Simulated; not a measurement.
# A GaN/AlN heterostructure: alignment and tunnelling, part 4 of 6

Wanted: offsets, T(E) and decay with thickness for GaN/AlN. The lead is GaN zinc blende(111) and the layer set into it AlN zinc blende(111), on a common net of side 3.164 Å (-1.7 % and +1.7 % against typed lattice constants near PBE's). Layer spacings come from each crystal relaxed along the normal on that net, and the joins take bond lengths estimated from both crystals. The first steps treat the bulk crystals alone. r2SCAN has lattice constants of its own, so the true strain differs. A measured valence offset exists (0.60 eV, GaN higher) and is compared at the end.

r2SCAN DFT, plane waves, PAW files (the session's first sound run).

So far, slowest decay in the lead, at its filling level (Å⁻¹): step 6 (transmission through the layer, stack GaN 14 / AlN 2 …) 0.152.

**9. T(E) of the stack, stack GaN 14 / AlN 8, barrier thickness 10.03 Å**

Level of this step: r2SCAN DFT, plane waves, PAW files; ballistic transmission by layer matching, the first crystal as both leads.

System of this step: GaN (14) / AlN (8). The cell holds 22 atoms: 11 N, 7 Ga and 4 Al. Cell: a = 3.164 Å, b = 3.164 Å, c = 28.290 Å, α = 86.8°, β = 93.2°, γ = 120.0°. Regions: 0: GaN, 14 atoms (7 N and 7 Ga); 1: AlN, 8 atoms (4 N and 4 Al). The structure's axis is c.

A thicker layer on the same net, with the same lead.

The input, input.yaml:

```yaml
crystal:
  lattice:
    - [3.164, 0.0, 0.0]
    - [-1.582, 2.7401043776, 0.0]
    - [-1.582, 0.9133681259, 28.2307684013]
  atoms:
    - { symbol: "N", position: [0.0, 0.0, 0.0] }
    - { symbol: Ga, position: [0.3410827364, 0.6589172636, 0.0232482092] }
    - { symbol: "N", position: [0.3640641531, 0.6359358469, 0.0921924593] }
    - { symbol: Ga, position: [0.7051468895, 0.2948531105, 0.1154406684] }
    - { symbol: "N", position: [0.7281283062, 0.2718716938, 0.1843849185] }
    - { symbol: Ga, position: [0.0692110426, -0.0692110426, 0.2076331277] }
    - { symbol: "N", position: [0.0921924593, -0.0921924593, 0.2765773778] }
    - { symbol: Ga, position: [0.4332751957, 0.5667248043, 0.299825587] }
    - { symbol: "N", position: [0.4562566124, 0.5437433876, 0.3687698371] }
    - { symbol: Ga, position: [0.7973393487, 0.2026606513, 0.3920180462] }
    - { symbol: "N", position: [0.8203207654, 0.1796792346, 0.4609622963] }
    - { symbol: Ga, position: [0.1614035018, -0.1614035018, 0.4842105055] }
    - { symbol: "N", position: [0.1843849185, -0.1843849185, 0.5531547556] }
    - { symbol: Ga, position: [0.5254676549, 0.4745323451, 0.5764029648] }
    - { symbol: "N", position: [0.5482136551, 0.4517863449, 0.6446409654] }
    - { symbol: Al, position: [0.888708878, 0.111291122, 0.666126634] }
    - { symbol: "N", position: [0.9111013872, 0.0888986128, 0.7333041617] }
    - { symbol: Al, position: [0.2515966101, -0.2515966101, 0.7547898302] }
    - { symbol: "N", position: [0.2739891193, -0.2739891193, 0.821967358] }
    - { symbol: Al, position: [0.6144843422, 0.3855156578, 0.8434530265] }
    - { symbol: "N", position: [0.6368768514, 0.3631231486, 0.9106305543] }
    - { symbol: Al, position: [0.9773720743, 0.0226279257, 0.9321162228] }
kpoints:
  mp_grid: { grid: [12, 12, 1] }
scf:
  occupations: { method: fixed }
  max_iter: 120
hamiltonian:
  xc: r2scan
output:
  eigenvalues: true
  transmission:
    leads: [[6, 8]]
    kpoints: [[0.0, 0.0]]
    e_range: [-1.5, 4.2]
    de: 0.07
  write_potential: true
  write_density: true
  volumetric_format: npy
```

Run with:

```
$ dft run input.yaml --threads 4 --pin off --max-ram 16384MiB --backend cpu --events-out ev --progress --plain --runs-dir out
```

Numbers of over 12 decimals in the logs are rounded to 6 here.

Output:

```text
[...]
Crystal: 22 atoms, lattice volume = 244.752 Å³
Basis set: ecut = 500 eV, 6163 PW (Γ), exchange–correlation on 96×96×864 points (64 copies of the dense FFT grid, shifted against one another)
Bands: 101, of which v1, the nominal top of the filled ones, is band 79 counted from 1 (78 counted from 0)
Symmetry: 2 space group operations
k-points: 43 of 144 (time reversal used)
[...]
k-point 42: bands = [... 75 lower, 7.3925, 7.5583, 7.6347, 7.7455, 11.9403, 12.6907, 12.8129, 13.6915, ... 18 higher]
--- Transmission ---
  basis      : 85 plane waves across, 39 finite elements along
  points     : 1, as listed
[...]
channels       : 0.000000e0 a spin
[...]
slowest decay  : 0.1515 /Å at (0.0000, 0.0000)
  junction   : crystal 0 to crystal 0, 9.11 to 34.74 Å
    transmission   : 0.000000e0 a spin
[...]
[key lines of the parts left out:]
SCF converged after 8 iterations
Free energy (F): -32948.191211 eV
Fermi energy:    8.804721 eV
```

It took 56 s on 4 threads of Arm Neoverse V2, shared host; peak memory 1.8 GiB; 3.7 min of CPU time.

At the listed wavevectors the lead's channels close after -0.03 eV and open again at +2.28 eV (grid energies). At +2.48 eV, 0.2 eV over the upper of these grid energies, the mean transmission is 0.032, and at -0.23 eV it is 0.057. In the worse lead the potential repeats within 36 meV, which the program flags as too much for a lead, so a field runs through the lead, as a polar stacking gives, or the lead is short.

**10. Transmission through the layer, stack GaN 14 / AlN 10, barrier thickness 12.54 Å**

System of this step: GaN (14) / AlN (10). The cell holds 24 atoms: 12 N, 7 Ga and 5 Al. Its edges and angles: a = 3.164 Å, b = 3.164 Å, c = 30.734 Å, α = 90.0°, β = 90.0°, γ = 120.0°. Regions: 0: GaN, 14 atoms (7 N and 7 Ga); 1: AlN, 10 atoms (5 N and 5 Al). The structure's axis is c.

A thicker layer on the same net, with the same lead.

The input, input.yaml:

```yaml
crystal:
  lattice:
    - [3.164, 0.0, 0.0]
    - [-1.582, 2.7401043776, 0.0]
    - [0.0, 0.0, 30.7337985613]
  atoms:
    - { symbol: "N", position: [0.0, 0.0, 0.0] }
    - { symbol: Ga, position: [0.3333333333, 0.6666666667, 0.0213548224] }
    - { symbol: "N", position: [0.3333333333, 0.6666666667, 0.0846840966] }
    - { symbol: Ga, position: [0.6666666667, 0.3333333333, 0.106038919] }
    - { symbol: "N", position: [0.6666666667, 0.3333333333, 0.1693681932] }
    - { symbol: Ga, position: [0.0, 0.0, 0.1907230156] }
    - { symbol: "N", position: [0.0, 0.0, 0.2540522898] }
    - { symbol: Ga, position: [0.3333333333, 0.6666666667, 0.2754071121] }
    - { symbol: "N", position: [0.3333333333, 0.6666666667, 0.3387363864] }
    - { symbol: Ga, position: [0.6666666667, 0.3333333333, 0.3600912087] }
    - { symbol: "N", position: [0.6666666667, 0.3333333333, 0.4234204829] }
    - { symbol: Ga, position: [0.0, 0.0, 0.4447753053] }
    - { symbol: "N", position: [0.0, 0.0, 0.5081045795] }
    - { symbol: Ga, position: [0.3333333333, 0.6666666667, 0.5294594019] }
    - { symbol: "N", position: [0.3333333333, 0.6666666667, 0.5921399452] }
    - { symbol: Al, position: [0.6666666667, 0.3333333333, 0.6118757723] }
    - { symbol: "N", position: [0.6666666667, 0.3333333333, 0.67358221] }
    - { symbol: Al, position: [0.0, 0.0, 0.693318037] }
    - { symbol: "N", position: [0.0, 0.0, 0.7550244748] }
    - { symbol: Al, position: [0.3333333333, 0.6666666667, 0.7747603018] }
    - { symbol: "N", position: [0.3333333333, 0.6666666667, 0.8364667395] }
    - { symbol: Al, position: [0.6666666667, 0.3333333333, 0.8562025666] }
    - { symbol: "N", position: [0.6666666667, 0.3333333333, 0.9179090043] }
    - { symbol: Al, position: [0.0, 0.0, 0.9376448314] }
kpoints:
  mp_grid: { grid: [12, 12, 1] }
scf:
  occupations: { method: fixed }
  max_iter: 120
hamiltonian:
  xc: r2scan
output:
  eigenvalues: true
  dos: { projected: true, e_range: [-5, 7], de: 0.05 }
  transmission:
    leads: [[6, 8]]
    kpoints: [[0.0, 0.0]]
    e_range: [-1.5, 4.2]
    de: 0.07
  write_potential: true
  write_density: true
  volumetric_format: npy
checkpoint:
  write: b10.run
  compress: false
  write_wavefunctions: false
```

Output:

```text
[...]
Crystal: 24 atoms, lattice volume = 266.453 Å³
Basis set: ecut = 500 eV, 6701 PW (Γ), exchange–correlation on 96×96×900 points (64 copies of the dense FFT grid, shifted against one another)
Bands: 107, of which v1, the nominal top of the filled ones, is band 83 counted from 1 (82 counted from 0)
Symmetry: 6 space group operations
[...]
k-points: 19 of 144 (time reversal used)
[...]
k-point 18: bands = [... 79 lower, 6.4831, 6.7244, 6.7317, 6.7455, 14.3905, 14.4051, 14.5032, 14.6393, ... 20 higher]
--- Transmission ---
  basis      : 85 plane waves across, 42 finite elements along
  points     : 1, as listed
[...]
channels       : 0.000000e0 a spin
[...]
slowest decay  : 0.1514 /Å at (0.0000, 0.0000)
  junction   : crystal 0 to crystal 0, 9.11 to 37.24 Å
    transmission   : 0.000000e0 a spin
[...]
[key lines of the parts left out:]
SCF converged after 8 iterations
Free energy (F): -33876.590919 eV
Fermi energy:    8.694388 eV
```

It took 31 s on 4 threads; peak memory 1.6 GiB.

At the listed wavevectors the lead's channels close after -0.03 eV and open again at +2.28 eV (grid energies). At +2.48 eV, 0.2 eV over the upper of these grid energies, the mean transmission is 0.010, and at -0.23 eV it is 0.021. In the worse lead the potential repeats within 41 meV, which the program flags as too much for a lead, so a field runs through the lead, as a polar stacking gives, or the lead is short.

**11. Side by side**

Times are for 4 threads of Arm Neoverse V2, shared host. The runs compared:

```
no.  barrier thickness (Å)  potential step in the lower lead (meV)  time  memory (GiB)
  1                   2.52                                    11.3  35 s           1.3
  2                   5.03                                    21.9  18 s           1.2
  3                   7.53                                    29.9  45 s           1.6
  4                  10.03                                    36.3  56 s           1.8
  5                  12.54                                    41.4  31 s           1.6
```

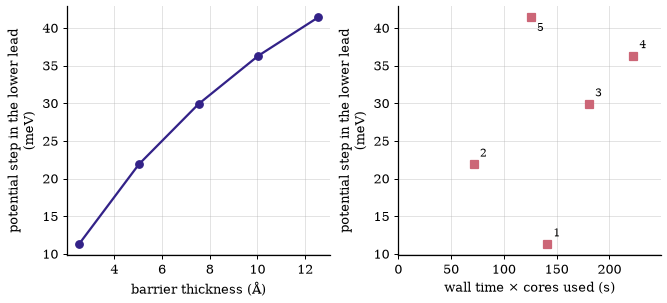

The series as plots; the last panel sets the first result against cost, with the runs numbered as in the table.

The runs together. The transmission, mean over the listed wavevectors by energy, zero at the highest filled level on the SCF mesh:

```
energy (eV)   2.52    5.03    7.53    10.03   12.54
     -1.500  0.849   0.675   0.624    0.703   0.888
     -1.010  0.845   0.608   0.433    0.324   0.257
     -0.660   1.10   0.560   0.317    0.173  0.0908
     -0.520   1.08   0.521   0.270    0.130  0.0597
     -0.030  0.293  0.0612  0.0133  0.00244  2.1e-4
      0.530      0       0       0        0       0
      1.020      0       0       0        0       0
      1.510      0       0       0        0       0
      2.000      0       0       0        0       0
      2.490  0.693   0.283  0.0989   0.0330  0.0108
      2.980  0.845   0.511   0.257    0.119  0.0538
      3.470  0.894   0.654   0.467    0.356   0.297
      4.030  0.915   0.754   0.731    0.864   0.998
```

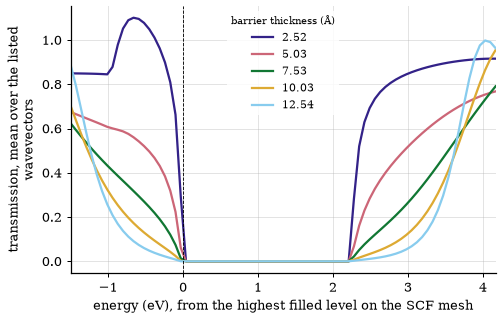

Transmission, mean over the listed wavevectors, plotted against energy.

**12. Aligning the bands**

This step: Band offsets by the line-up of averaged potentials, r2SCAN DFT, plane waves, PAW files.

The middles of both crystals in the thickest stack are taken as bulk-like. The averaged potential there ties each bulk run's band edges to one scale.

The input, align.yaml:

```yaml
offset:
  left: { bulk: { run: GaN.run }, window: [5.846, 11.051], period: 2.6027 }
  right: { bulk: { run: AlN.run }, window: [21.751, 25.93], period: 2.503 }
  interface: { run: b10.run, axis: 3 }
```

Run with:

```
$ dft align-bands align.yaml -- --threads 4 --pin off
```

Output:

```text
valence offset -0.937 eV, conduction offset +0.587 eV (right less left)
  left: levels by r2scan on the potential of r2scan; from 5.85 to 11.05 Å its average varies by 0.0824 eV and climbs by -0.0824; the bulk's density to 0.00 %
  right: levels by r2scan on the potential of r2scan; from 21.75 to 25.93 Å its average varies by 0.1038 eV and climbs by +0.1038; the bulk's density to 0.00 %
  line-up +0.0984 eV
  of the cell's run: the potential's macroscopic average varies by 0.0824 eV from 5.846 to 11.051 Å, more than 0.03 eV: the crystal is too thin there to have an interior, or the window reaches out of it, or the period is not the layers'; the potential's macroscopic average varies by 0.1038 eV from 21.751 to 25.930 Å, more than 0.03 eV: the crystal is too thin there to have an interior, or the window reaches out of it, or the period is not the layers'
```

The job ended after 0.07 s (4 threads).

This step gave:

```
valence-band offset                            : -0.9374 eV
conduction-band offset                         : 0.5872 eV
line-up of the mean potentials                 : 0.09839 eV
climb of the potential across the left window  : -0.08243 eV
climb of the potential across the right window : 0.1038 eV
```

The valence offset is -0.94 eV. The program warns that the averaged potential varies by up to 0.10 eV inside a window, over its limit of 0.03 eV, so these middles are not quite bulk-like. The climbs have opposite signs, a built-in field, so the offset depends on where the windows lie. By hand: the valence edge lies +4.256 eV from the mean potential in the first crystal and +3.220 eV in the second, and the means differ by +0.098 eV across the join, so the offset is (+3.220) − (+4.256) + (+0.098) = -0.937 eV.

**13. The alignment as a diagram**

This step: Band alignment, r2SCAN DFT, plane waves, PAW files.

No new run: the edges on one scale.

The band alignment (eV, zero at the valence edge of the left side):

```
              conduction bottom  valence top
GaN (r2SCAN)               2.20         0.00
AlN (r2SCAN)               2.79        -0.94
```

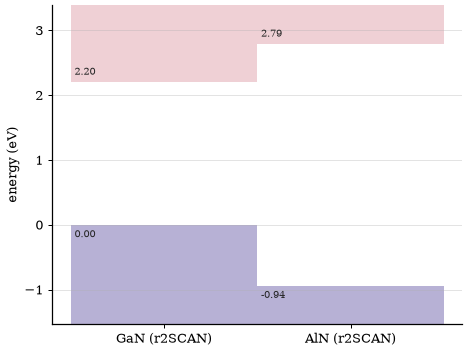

Band alignment. Shaded: valence and conduction bands.

(Part 4 of 6 ends here.)

[Logs are printed without paths, hosts, clocks, repeated set-up lines and the standing remarks that a program may print on its own settings, such as how far it seeks lower states.]

[Hosts, paths, dates, database ids (printed as entryN), source tags and the programs' standing remarks are cut or masked in the printed files.]
